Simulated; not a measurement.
```yaml
crystal:
  lattice:
    - [3.66204, 0.00000, 0.00000]
    - [0.00000, 3.66204, 0.00000]
    - [0.00000, 0.00000, 19.34235]
  atoms:
    - { symbol: Na, position: [0.00000, 0.00000, 0.00000] }
    - { symbol: Na, position: [0.50000, 0.50000, 0.50000] }
    - { symbol: Si, position: [0.00000, 0.00000, 0.32418] }
    - { symbol: Si, position: [0.50000, 0.50000, 0.82418] }
    - { symbol: Si, position: [0.50000, 0.50000, 0.17582] }
    - { symbol: Si, position: [0.00000, 0.00000, 0.67582] }
    - { symbol: P, position: [0.50000, 0.00000, 0.25000] }
    - { symbol: P, position: [0.00000, 0.50000, 0.75000] }
    - { symbol: P, position: [0.00000, 0.50000, 0.11085] }
    - { symbol: P, position: [0.50000, 0.00000, 0.61085] }
    - { symbol: P, position: [0.00000, 0.50000, 0.38915] }
    - { symbol: P, position: [0.50000, 0.00000, 0.88915] }
```

Space group I-4m2; a cell that goes back to a database of computed crystals (as listed there, or changed since), not necessarily the ambient phase; a generated structure, not necessarily the stable one.

Computed with DFT r2SCAN, scalar-relativistic, plane waves, PAW.

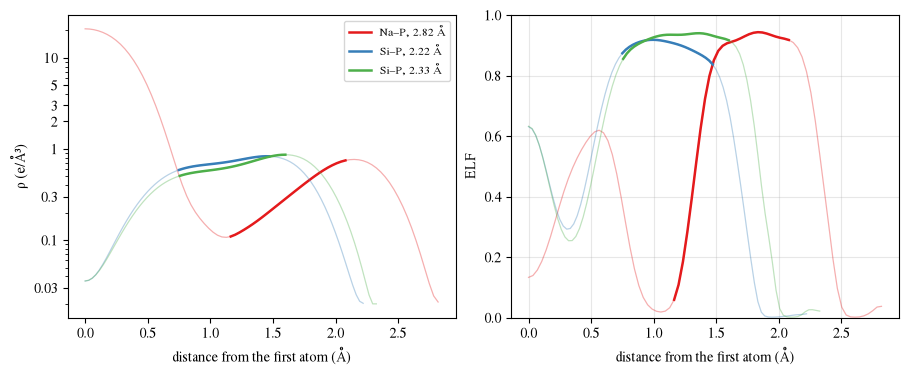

NaSi2P3. Valence electron density and ELF along straight lines between neighbouring atoms. Thin, pale parts lie inside the atomic spheres.

In a PAW calculation such maps are meaningful between the atoms, not at the nuclei.

Q: What can be read from the curves?

A: Na–P (2.82 Å): ρ at the midpoint is about 0.18 e/Å³; the ELF peaks at about 0.95 in the valence shell of P, 1.0 Å from its nucleus, and is about 0.70 at the midpoint.
Si–P (2.22 Å): ρ is about 0.71 e/Å³ halfway; the ELF peaks at about 0.90 between the atoms.
Si–P (2.33 Å): ρ is about 0.63 e/Å³ halfway; the ELF peaks at about 0.95 between the atoms.

Timing: the r2SCAN single point behind this (6 atoms in its input) needed 4.2 min of wall time on one thread of Intel Xeon 6975P-C (Granite Rapids), with a peak memory of 1.4 GiB. The command was `dft run input.yaml --threads 1 --pin off --max-ram 2560MiB --backend cpu --events-out ev --progress --plain --runs-dir out`. The host was shared, and the program was a development build.
